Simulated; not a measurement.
## Nudged elastic band, with input and output: SiH4ClF

SiH4ClF, computed with RKS B3LYP/def2-SVP.

It belongs to a series of runs on one base structure; here: band between the two ends. Figures and captions count atoms from 1; the log counts them from 0 in places.

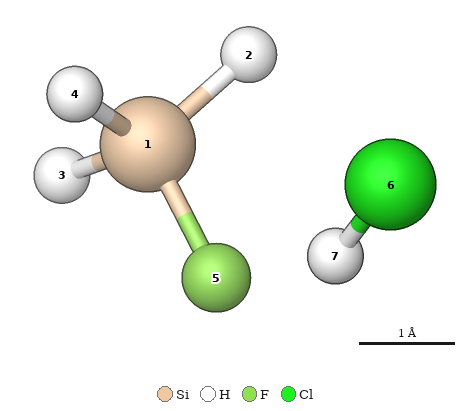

The structure as given in the input (ball-and-stick view, seen at a tilt; atoms are numbered from 1 in the order of the input).

**Summary**

```json
{"quantity": "outcome", "value": "converged"}
{"quantity": "highest image above the start", "value": "1.788 eV"}
{"quantity": "highest image above the end", "value": "2.381 eV"}
{"quantity": "hardware", "value": "1 thread of Arm Neoverse V2, 24 GiB of memory available, shared host"}
{"quantity": "wall time", "value": "5.5 min"}
{"quantity": "peak memory", "value": "0.13 GiB"}
```

Whether the highest image is a saddle point, and of what order, was not checked.

**The input**
```yaml
crystal:
  periodic: [false, false, false]
  atoms:
    - { symbol: Si, position_ang: [0.39726, 0.129896, -0.047538] }
    - { symbol: H, position_ang: [0.857051, 0.602157, 1.282112] }
    - { symbol: H, position_ang: [1.540775, -0.360916, -0.85828] }
    - { symbol: H, position_ang: [-0.351019, 1.185306, -0.774519] }
    - { symbol: F, position_ang: [-0.614407, -1.146508, 0.184782] }
    - { symbol: Cl, position_ang: [-2.930323, 0.173762, 1.906689] }
    - { symbol: H, position_ang: [-2.219236, -0.689695, 1.252654] }
basis:
  gaussian: { orbitals: def2-SVP }
hamiltonian:
  xc: b3lyp
neb:
  order_check: false
  images: 7
  f_tol: 0.03
  max_iterations: 60
  final_atoms:
    - { symbol: Si, position_ang: [-0.42267764, -0.43734212, -0.76723194] }
    - { symbol: H, position_ang: [-0.15016149, 1.37529507, 3.49603458] }
    - { symbol: H, position_ang: [0.88718903, -0.96871837, -0.329914] }
    - { symbol: H, position_ang: [-0.39879267, 1.00806731, -1.08270148] }
    - { symbol: F, position_ang: [-0.87897122, -1.24067277, -2.09719027] }
    - { symbol: Cl, position_ang: [-1.81763868, -0.77876756, 0.71574673] }
    - { symbol: H, position_ang: [-0.53884633, 0.93614044, 3.01115637] }
  initial_path:
    images:
      - { positions_ang: [[0.39726, 0.129896, -0.047538], [0.857051, 0.602157, 1.282112], [1.540775, -0.360916, -0.85828], [-0.351019, 1.185306, -0.774519], [-0.614407, -1.146508, 0.184782], [-2.930323, 0.173762, 1.906689], [-2.219236, -0.689695, 1.252654]] }
      - { positions_ang: [[0.28915018, 0.08106623, -0.04416984], [0.67000587, 0.50442179, 1.39879883], [1.48020255, -0.30629104, -0.79957367], [-0.45618385, 1.14873109, -0.74076616], [-0.66340147, -1.21664269, 0.06416043], [-2.7659329, 0.14436537, 1.65643832], [-1.87373938, -0.46164874, 1.4110121]] }
      - { positions_ang: [[0.18104035, 0.03223646, -0.04080168], [0.48296073, 0.40668657, 1.51548565], [1.4196301, -0.25166608, -0.74086734], [-0.5613487, 1.11215618, -0.70701333], [-0.71239594, -1.28677738, -0.05646114], [-2.6015428, 0.11496874, 1.40618764], [-1.52824275, -0.23360248, 1.56937019]] }
      - { positions_ang: [[0.07293053, -0.01659331, -0.03743353], [0.2959156, 0.30895136, 1.63217248], [1.35905766, -0.19704112, -0.68216101], [-0.66651354, 1.07558127, -0.67326049], [-0.76139041, -1.35691208, -0.1770827], [-2.4371527, 0.08557211, 1.15593695], [-1.18274613, -0.00555623, 1.72772829]] }
      - { positions_ang: [[-0.03517929, -0.06542309, -0.03406537], [0.10887046, 0.21121614, 1.74885931], [1.29848521, -0.14241616, -0.62345467], [-0.77167839, 1.03900636, -0.63950766], [-0.81038488, -1.42704677, -0.29770427], [-2.2727626, 0.05617548, 0.90568627], [-0.83724951, 0.22249003, 1.88608639]] }
      - { positions_ang: [[-0.13205388, -0.15840284, -0.21735701], [0.04411247, 0.50223587, 2.18565313], [1.19566116, -0.34899171, -0.55006951], [-0.67845696, 1.0312716, -0.75030611], [-0.82753146, -1.38045327, -0.74757577], [-2.15898162, -0.15256028, 0.85820139], [-0.76264871, 0.40090263, 2.16735389]] }
      - { positions_ang: [[-0.22892846, -0.2513826, -0.40064865], [-0.02064551, 0.79325561, 2.62244694], [1.09283712, -0.55556727, -0.47668434], [-0.58523553, 1.02353683, -0.86110457], [-0.84467805, -1.33385977, -1.19744727], [-2.04520064, -0.36129604, 0.8107165], [-0.68804792, 0.57931523, 2.44862138]] }
      - { positions_ang: [[-0.32580305, -0.34436236, -0.5839403], [-0.0854035, 1.08427534, 3.05924076], [0.99001307, -0.76214282, -0.40329917], [-0.4920141, 1.01580207, -0.97190302], [-0.86182463, -1.28726627, -1.64731877], [-1.93141966, -0.5700318, 0.76323162], [-0.61344712, 0.75772783, 2.72988888]] }
      - { positions_ang: [[-0.42267764, -0.43734212, -0.76723194], [-0.15016149, 1.37529507, 3.49603458], [0.88718903, -0.96871837, -0.329914], [-0.39879267, 1.00806731, -1.08270148], [-0.87897122, -1.24067277, -2.09719027], [-1.81763868, -0.77876756, 0.71574673], [-0.53884633, 0.93614044, 3.01115637]] }
```

Launch command:
```bash
dft run input.yaml --threads 1 --pin off --max-ram 2048MiB --backend cpu --events-out ev --progress --plain --runs-dir out
```

**The program's output**
```
Engine: dft, aarch64-unknown-linux-gnu
Functional definition: B3LYP
  parameter a0 = 0.2
  parameter ax = 0.72
  parameter ac = 0.81
  exchange = (1 - a0 - ax)*slater_x + ax*b88_x + a0*exact_x
  correlation = (1 - ac)*vwn_rpa_c + ac*lyp_c
703 factors; integrals over basis functions are off by at most 4.5e-4 eV
mean field evaluation 1: about -23174.8112 eV, gradient 2.9e1 eV
mean field evaluation 2: about -23173.3399 eV, gradient 4.4e1 eV
mean field evaluation 4: about -23176.1254 eV, gradient 8.3e-1 eV
mean field evaluation 8: about -23176.1285 eV, gradient 4.6e-3 eV
mean field -23176.12849244 eV, -851.7070127532 hartree, gradient 3.6e-5 eV, S^2 0.000000; 0 other end points of the search recorded, 0 dependent functions left out
the calculation of the forces begins
reference -23176.12872382 eV, -851.7070212563 hartree; 22, 22 occupied and 48, 48 virtual orbitals, 703 factors
696 factors; integrals over basis functions are off by at most 6.2e-4 eV
mean field evaluation 16: about -23176.7217 eV, gradient 1.0e0 eV
mean field -23176.72175896 eV, -851.7288148955 hartree, gradient 1.5e-5 eV, S^2 0.000000; 0 other end points of the search recorded, 0 dependent functions left out
[... from here on the field's lines of each further geometry are left out, up to the last ...]
NEB iter   1: max|band force component| = 8.680e0 eV/Å  barrier→ = 3.1694 eV  barrier← = 3.7627 eV  Δτ_max = 0.2000 Å  (201 SCF iters)
NEB iter   2: max|band force component| = 3.186e0 eV/Å  barrier→ = 2.3414 eV  barrier← = 2.9346 eV  Δτ_max = 0.2000 Å  (195 SCF iters)
NEB iter   3: max|band force component| = 1.280e0 eV/Å  barrier→ = 1.9001 eV  barrier← = 2.4933 eV  Δτ_max = 0.2000 Å  (187 SCF iters)
NEB iter   4: max|band force component| = 1.177e0 eV/Å  barrier→ = 1.5323 eV  barrier← = 2.1256 eV  Δτ_max = 0.2000 Å  (186 SCF iters)
NEB iter   5: max|band force component| = 9.611e-1 eV/Å  barrier→ = 1.3704 eV  barrier← = 1.9637 eV  Δτ_max = 0.1325 Å  (178 SCF iters)
NEB iter   6: max|band force component| = 5.126e-1 eV/Å  barrier→ = 1.1938 eV  barrier← = 1.7871 eV  Δτ_max = 0.0696 Å  (172 SCF iters)
NEB iter   7: max|band force component| = 1.158e0 eV/Å  barrier→ = 1.2510 eV  barrier← = 1.8443 eV  CI = image 4  Δτ_max = 0.2000 Å  (175 SCF iters)
NEB iter   8: max|band force component| = 1.124e0 eV/Å  barrier→ = 1.7220 eV  barrier← = 2.3153 eV  CI = image 4  Δτ_max = 0.2000 Å  (180 SCF iters)
NEB iter   9: max|band force component| = 1.630e0 eV/Å  barrier→ = 1.9369 eV  barrier← = 2.5302 eV  CI = image 4  Δτ_max = 0.0996 Å  (184 SCF iters)
NEB iter  10: max|band force component| = 8.141e-1 eV/Å  barrier→ = 1.8381 eV  barrier← = 2.4313 eV  CI = image 4  Δτ_max = 0.1940 Å  (171 SCF iters)
NEB iter  11: max|band force component| = 2.905e0 eV/Å  barrier→ = 1.8187 eV  barrier← = 2.4120 eV  CI = image 4  Δτ_max = 0.0974 Å  (167 SCF iters)
NEB iter  12: max|band force component| = 9.188e-1 eV/Å  barrier→ = 1.8150 eV  barrier← = 2.4083 eV  CI = image 4  Δτ_max = 0.1615 Å  (165 SCF iters)
NEB iter  13: max|band force component| = 1.052e0 eV/Å  barrier→ = 1.8140 eV  barrier← = 2.4072 eV  CI = image 4  Δτ_max = 0.0833 Å  (167 SCF iters)
NEB iter  14: max|band force component| = 4.224e-1 eV/Å  barrier→ = 1.8114 eV  barrier← = 2.4047 eV  CI = image 4  Δτ_max = 0.1640 Å  (170 SCF iters)
NEB iter  15: max|band force component| = 1.661e-1 eV/Å  barrier→ = 1.8059 eV  barrier← = 2.3992 eV  CI = image 4  Δτ_max = 0.1274 Å  (164 SCF iters)
NEB iter  16: max|band force component| = 2.778e-1 eV/Å  barrier→ = 1.8023 eV  barrier← = 2.3956 eV  CI = image 4  Δτ_max = 0.0513 Å  (170 SCF iters)
NEB iter  17: max|band force component| = 1.217e-1 eV/Å  barrier→ = 1.7993 eV  barrier← = 2.3925 eV  CI = image 4  Δτ_max = 0.0353 Å  (160 SCF iters)
NEB iter  18: max|band force component| = 1.014e-1 eV/Å  barrier→ = 1.7967 eV  barrier← = 2.3900 eV  CI = image 4  Δτ_max = 0.0380 Å  (167 SCF iters)
NEB iter  19: max|band force component| = 6.282e-2 eV/Å  barrier→ = 1.7943 eV  barrier← = 2.3876 eV  CI = image 4  Δτ_max = 0.0168 Å  (162 SCF iters)
NEB iter  20: max|band force component| = 4.996e-2 eV/Å  barrier→ = 1.7929 eV  barrier← = 2.3861 eV  CI = image 4  Δτ_max = 0.0228 Å  (152 SCF iters)
NEB iter  21: max|band force component| = 4.565e-2 eV/Å  barrier→ = 1.7917 eV  barrier← = 2.3850 eV  CI = image 4  Δτ_max = 0.0184 Å  (158 SCF iters)
NEB iter  22: max|band force component| = 3.787e-2 eV/Å  barrier→ = 1.7909 eV  barrier← = 2.3842 eV  CI = image 4  Δτ_max = 0.0181 Å  (160 SCF iters)
NEB iter  23: max|band force component| = 4.841e-2 eV/Å  barrier→ = 1.7902 eV  barrier← = 2.3835 eV  CI = image 4  Δτ_max = 0.0090 Å  (155 SCF iters)
NEB iter  24: max|band force component| = 3.540e-2 eV/Å  barrier→ = 1.7899 eV  barrier← = 2.3831 eV  CI = image 4  Δτ_max = 0.0090 Å  (148 SCF iters)
NEB iter  25: max|band force component| = 1.817e-2 eV/Å  barrier→ = 1.7895 eV  barrier← = 2.3828 eV  CI = image 4  Δτ_max = 0.0181 Å  (149 SCF iters)
NEB iter  26: max|band force component| = 3.035e-2 eV/Å  barrier→ = 1.7889 eV  barrier← = 2.3822 eV  CI = image 4  Δτ_max = 0.0340 Å  (23 SCF iters)
NEB iter  27: max|band force component| = 2.743e-2 eV/Å  barrier→ = 1.7885 eV  barrier← = 2.3817 eV  CI = image 4  Δτ_max = 0.0174 Å  (168 SCF iters)
NEB iter  28: max|band force component| = 3.204e-2 eV/Å  barrier→ = 1.7881 eV  barrier← = 2.3814 eV  CI = image 4  Δτ_max = 0.0352 Å  (24 SCF iters)
NEB iter  29: max|band force component| = 3.273e-2 eV/Å  barrier→ = 1.7879 eV  barrier← = 2.3812 eV  CI = image 4  Δτ_max = 0.0177 Å  (170 SCF iters)
NEB iter  30: max|band force component| = 2.079e-2 eV/Å  barrier→ = 1.7877 eV  barrier← = 2.3810 eV  CI = image 4  Δτ_max = 0.0148 Å  (303 SCF iters)
the calculation of the forces begins
reference -23174.34113970 eV, -851.6413287512 hartree; 22, 22 occupied and 48, 48 virtual orbitals, 706 factors
706 factors; integrals over basis functions are off by at most 6.0e-4 eV
mean field evaluation 1344: about -23169.9244 eV, gradient 5.4e1 eV
mean field -23174.34092761 eV, -851.6413209573 hartree, gradient 4.9e-5 eV, S^2 0.000000; 1 other end points of the search recorded, 0 dependent functions left out
the calculation of the forces begins
reference -23174.34113970 eV, -851.6413287512 hartree; 22, 22 occupied and 48, 48 virtual orbitals, 706 factors
NEB iter  31: max|band force component| = 2.453e-2 eV/Å  barrier→ = 1.7876 eV  barrier← = 2.3808 eV  CI = image 4  Δτ_max = 0.0000 Å  (48 SCF iters)
```

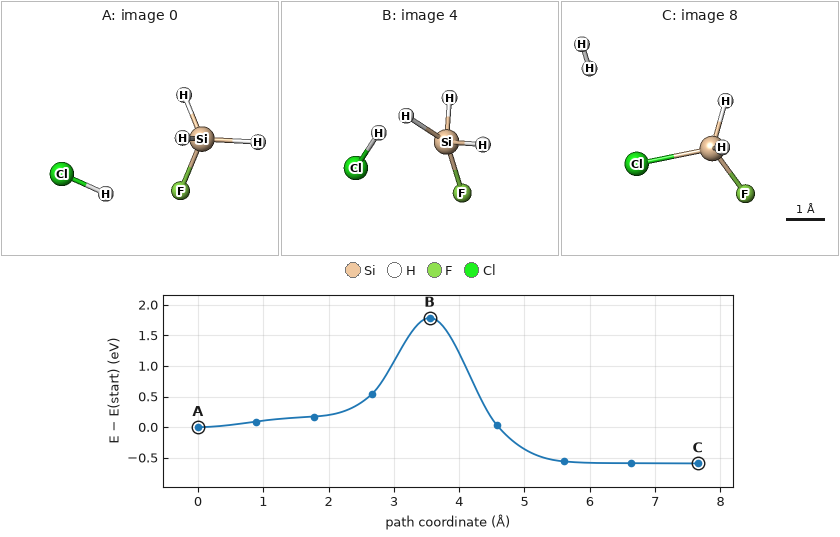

Images of the last band (counted from 0; ball-and-stick, seen at a tilt) above the energy along the path; the line is a cubic interpolation that uses the forces. The highest image is number 4, 1.788 eV above the start and 2.381 eV above the end (the climbing image); the end lies 0.593 eV below the start. The path is 7.65 Å long. The band converged in 31 iterations.

```
Total energy: -23174.34113970 eV, -851.6413287512 hartree
Atom 0 at    -0.196472    -0.094956    -0.046097 Å, force    -0.008779     0.009741    -0.006485 eV/Å
Atom 1 at     0.100531     0.613801     1.447032 Å, force     0.014948     0.002032    -0.004643 eV/Å
Atom 2 at     1.239728    -0.479650    -0.037300 Å, force    -0.000836     0.000055     0.009430 eV/Å
Atom 3 at    -0.564918     1.154446    -0.736171 Å, force     0.001161    -0.000869    -0.005001 eV/Å
Atom 4 at    -0.820005    -1.377281    -0.822646 Å, force     0.003139    -0.003810    -0.004030 eV/Å
Atom 5 at    -2.245575    -0.288531     1.456473 Å, force     0.007344     0.006260     0.006347 eV/Å
Atom 6 at    -0.833188     0.366173     1.684610 Å, force    -0.016977    -0.013409     0.004381 eV/Å
Dipole moment:     0.428667     0.316853     0.051130 e Å
this run last wrote the band of iteration 31 to [file]; this run last wrote the band within `neb.f_tol` of iteration 30 to [file]
```

**The last band as extended XYZ (Å, eV, eV/Å)**
```
7
Properties=species:S:1:pos:R:3:forces:R:3 image=0 energy=-23176.12849
Si    0.3973    0.1299   -0.0475    0.0021  -0.0005  -0.0016
H     0.8571    0.6022    1.2821   -0.0002   0.0006   0.0000
H     1.5408   -0.3609   -0.8583   -0.0003  -0.0006   0.0000
H    -0.3510    1.1853   -0.7745    0.0004   0.0007   0.0000
F    -0.6144   -1.1465    0.1848   -0.0007   0.0007   0.0015
Cl   -2.9303    0.1738    1.9067   -0.0004  -0.0018   0.0006
H    -2.2192   -0.6897    1.2527   -0.0008   0.0009  -0.0005
7
Properties=species:S:1:pos:R:3:forces:R:3 image=1 energy=-23176.03769
Si    0.3255    0.0905   -0.1410    0.0061   0.0089   0.0062
H     0.4200    0.4904    1.2866    0.0383   0.0457  -0.0017
H     1.6652   -0.2709   -0.6721   -0.0039  -0.0131  -0.0169
H    -0.2992    1.1591   -0.9592    0.0032  -0.0023  -0.0110
F    -0.6247   -1.2408   -0.1882   -0.0058   0.0217   0.0647
Cl   -2.8748    0.2665    1.8836    0.0098   0.0450   0.0335
H    -1.9319   -0.6008    1.7363   -0.0477  -0.1059  -0.0750
7
Properties=species:S:1:pos:R:3:forces:R:3 image=2 energy=-23175.95539
Si    0.2653    0.0013   -0.1947    0.0135  -0.0003  -0.0077
H     0.2365    0.3235    1.2608    0.0174  -0.0088  -0.0092
H     1.6724   -0.2270   -0.6113    0.0168   0.0125  -0.0321
H    -0.3605    1.1025   -0.9683    0.0101  -0.0032  -0.0111
F    -0.5701   -1.3715   -0.4390    0.0181  -0.0009   0.0122
Cl   -2.8985    0.0653    1.7622   -0.0384   0.0273   0.0130
H    -1.6651    0.0000    2.1362   -0.0375  -0.0266   0.0349
7
Properties=species:S:1:pos:R:3:forces:R:3 image=3 energy=-23175.59148
Si    0.0825   -0.0178   -0.1328    0.3284   0.0858  -0.1113
H     0.1187    0.4189    1.3092    0.0315  -0.2648  -0.1495
H     1.4953   -0.3649   -0.3465    0.2944   0.0945  -0.3753
H    -0.4900    1.1251   -0.8793    0.1340   0.0072  -0.1327
F    -0.7516   -1.3525   -0.5340    0.0430   0.0947   0.2999
Cl   -2.4998   -0.1857    1.7152   -0.3036   0.1293   0.3074
H    -1.2749    0.2709    1.8140   -0.5276  -0.1466   0.1615
7
Properties=species:S:1:pos:R:3:forces:R:3 image=4 energy=-23174.34093
Si   -0.1965   -0.0950   -0.0461   -0.0088   0.0097  -0.0065
H     0.1005    0.6138    1.4470    0.0149   0.0020  -0.0046
H     1.2397   -0.4797   -0.0373   -0.0008   0.0001   0.0094
H    -0.5649    1.1544   -0.7362    0.0012  -0.0009  -0.0050
F    -0.8200   -1.3773   -0.8226    0.0031  -0.0038  -0.0040
Cl   -2.2456   -0.2885    1.4565    0.0073   0.0063   0.0063
H    -0.8332    0.3662    1.6846   -0.0170  -0.0134   0.0044
7
Properties=species:S:1:pos:R:3:forces:R:3 image=5 energy=-23176.09009
Si   -0.4622   -0.2395   -0.1515   -0.3749  -0.2205  -0.1654
H     0.2089    0.7698    1.8042    0.1781   0.3271   0.3667
H     0.9207   -0.6016    0.2800   -0.4181  -0.1003   0.2952
H    -0.4860    1.1496   -0.6722   -0.0676  -0.0903  -0.0003
F    -0.7760   -1.3255   -1.3045    0.0240  -0.0346  -0.5008
Cl   -2.1967   -0.4795    1.0514    0.1867  -0.2915  -0.3447
H    -0.5287    0.6208    1.9383    0.4719   0.4102   0.3493
7
Properties=species:S:1:pos:R:3:forces:R:3 image=6 energy=-23176.68836
Si   -0.5240   -0.3424   -0.3700   -0.0078  -0.0153  -0.0194
H     0.2962    1.0464    2.3084    0.0189   0.0457   0.0508
H     0.6616   -0.8586    0.3480   -0.0305  -0.0279   0.0013
H    -0.4448    1.1039   -0.6729   -0.0085  -0.0130  -0.0088
F    -0.6517   -1.1545   -1.7649    0.0036   0.0046  -0.0500
Cl   -2.2344   -0.7074    0.7313    0.0003  -0.0281  -0.0226
H    -0.4228    0.8066    2.3661    0.0241   0.0340   0.0486
7
Properties=species:S:1:pos:R:3:forces:R:3 image=7 energy=-23176.71788
Si   -0.5079   -0.3451   -0.6142   -0.0015   0.0006  -0.0005
H     0.1763    1.1338    3.0505   -0.0009   0.0026   0.0060
H     0.7346   -0.6836    0.1139    0.0001  -0.0007  -0.0041
H    -0.5620    1.0596   -1.0760    0.0015  -0.0009   0.0009
F    -0.6164   -1.3093   -1.9108   -0.0015  -0.0034  -0.0048
Cl   -2.1266   -0.7125    0.6132    0.0025   0.0003  -0.0003
H    -0.4180    0.7510    2.7693   -0.0002   0.0016   0.0029
7
Properties=species:S:1:pos:R:3:forces:R:3 image=8 energy=-23176.72176
Si   -0.4227   -0.4373   -0.7672   -0.0005   0.0032   0.0019
H    -0.1502    1.3753    3.4960   -0.0004   0.0003   0.0014
H     0.8872   -0.9687   -0.3299   -0.0010  -0.0019   0.0005
H    -0.3988    1.0081   -1.0827   -0.0006   0.0002  -0.0012
F    -0.8790   -1.2407   -2.0972   -0.0007  -0.0009   0.0006
Cl   -1.8176   -0.7788    0.7157    0.0029  -0.0007  -0.0026
H    -0.5388    0.9361    3.0112    0.0003  -0.0001  -0.0007
```
